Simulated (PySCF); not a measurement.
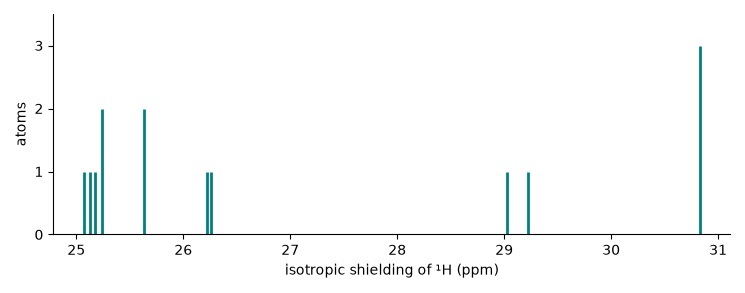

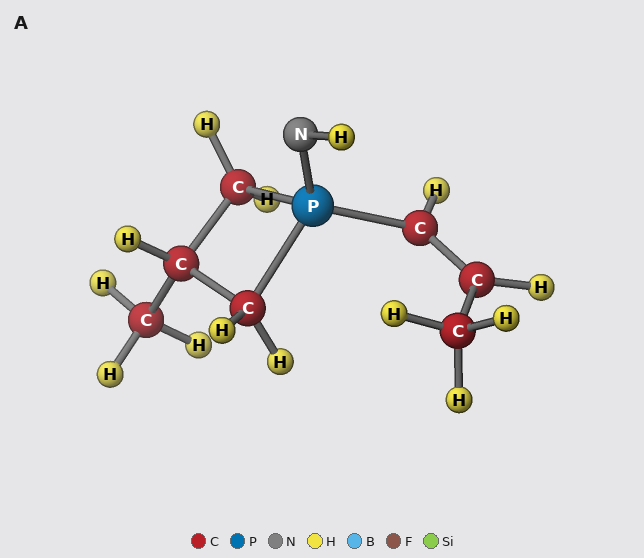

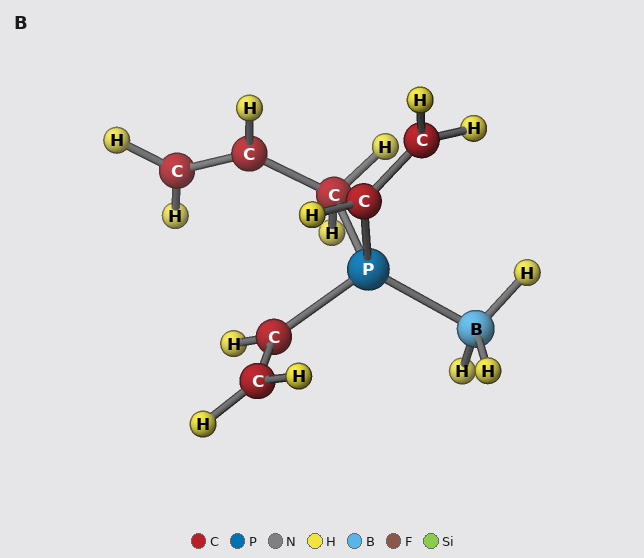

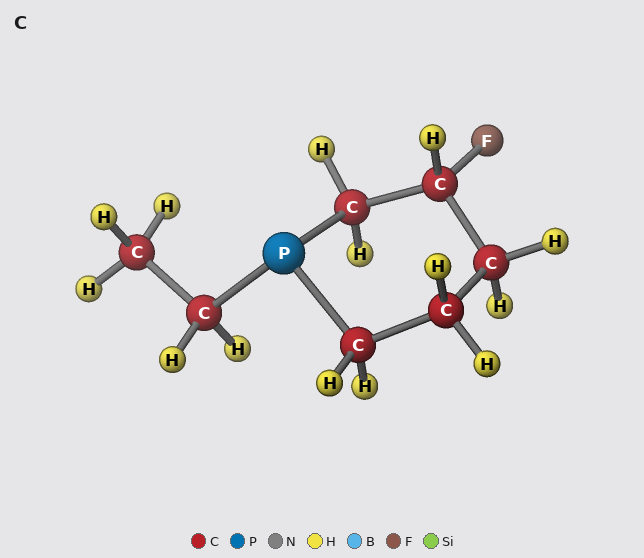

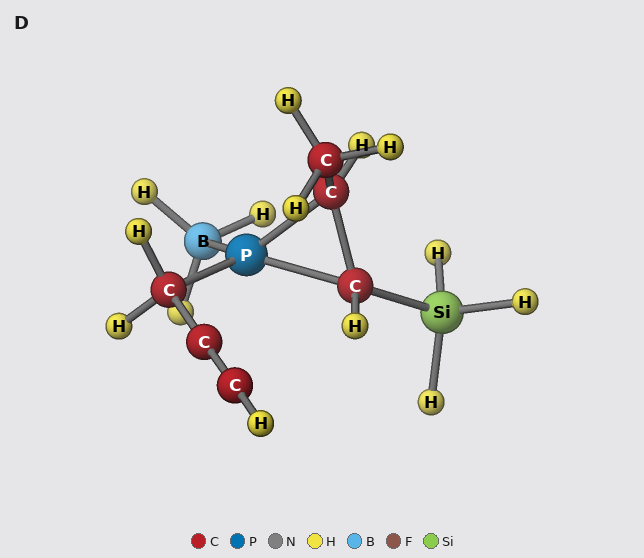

The sticks are computed shieldings of one of the molecules, for one fixed geometry (GFN2-xTB) with near-equal lines merged to their mean. Low shielding means a high chemical shift. Method: GIAO PBE0/pcSseg-1 NMR shielding, non-relativistic, gas phase (PySCF 2.14.0).

Match the spectrum to a structure.

Answer. B, `[BH3-][P+](C=C)(C=C)CC=C`. Its 14 H atoms give lines at 25.07, 25.13, 25.18, 25.24 (2 atoms), 25.63 (2 atoms), 26.22, 26.26, 29.03, 29.22, 30.83 (3 atoms) ppm.

The geometry is semi-empirical. Around B, P, Si such bond lengths and angles can be off by a tenth of an ångström or more and by several degrees, and values that hang on the shape move with them.

Run times: 4 timed runs behind this (PBE0/pcSseg-1 NMR shielding; inputs of 23 atoms) needed 2.3 to 2.5 min of wall time each, on one thread (processor not recorded).
